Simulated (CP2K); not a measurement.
# 1,4-difluorobenzene: F 1s absorption

1,4-difluorobenzene (C₆H₄F₂) as a free molecule: its F 1s excitations, computed by linear-response time-dependent DFT in CP2K (PBE with 45 % exact exchange, aug-cc-pVDZ basis) at a relaxed geometry; the core level is corrected by the GW2X method. Each line is drawn as a Gaussian of 0.4 eV full width. The dashed line marks the ionisation threshold.

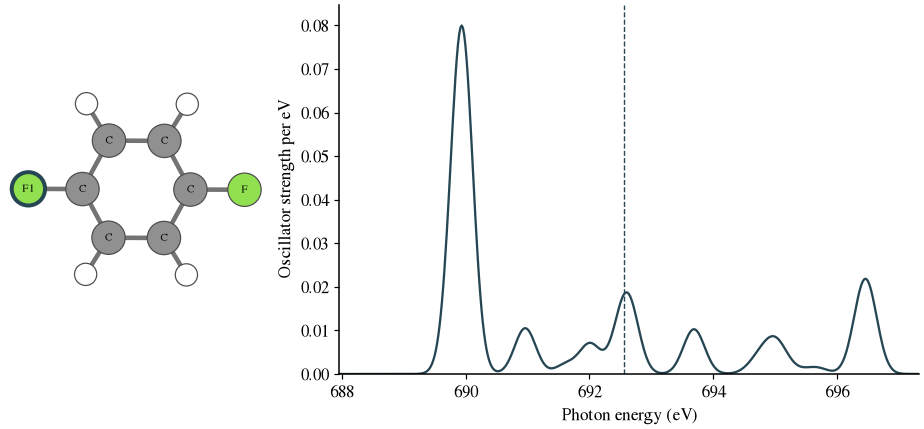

The first maximum lies at 689.9 eV, 2.6 eV below the threshold at 692.6 eV. F1 stands for two atoms with the same bonds; the curves are for one atom. Vibrations and relativity are left out; lines and thresholds can be off by up to about 3 eV. Lines above the threshold stand for a continuum and depend on the basis set.

Measured cost: 28 s on 2 threads of Arm Neoverse V2, shared host (CP2K, core-level spectrum, PBEh(45%), all-electron, C6H4F2, 12 atoms, basis aug-cc-pVDZ).
